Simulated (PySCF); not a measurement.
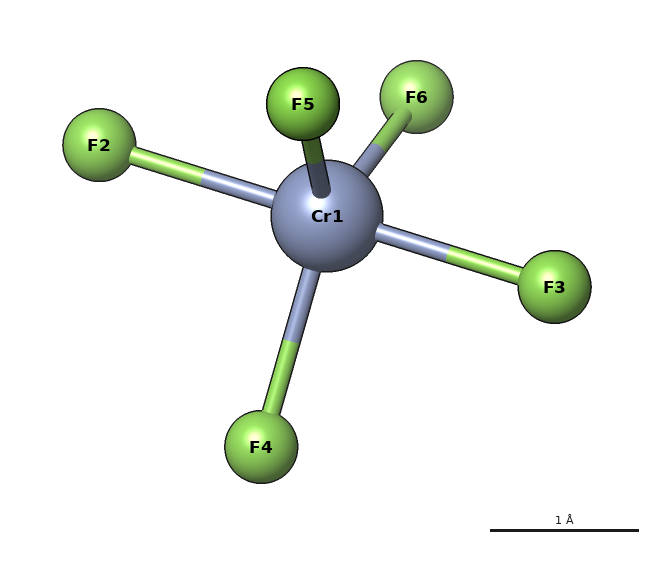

The atoms are numbered. State: charge +1, singlet. The geometry was computed by an optimisation with PBE0/def2-SVP.

Give these bond angles: F2–Cr1–F3, F2–Cr1–F4, F4–Cr1–F5.

```tsv
angle	degrees
F2–Cr1–F3	180.0
F2–Cr1–F4	90.0
F4–Cr1–F5	120.0
```

The search tried a few shapes and spins; others may lie lower.

The calculation behind this (6 atoms in its input) needed 72 s of wall time on 4 threads (processor not recorded).
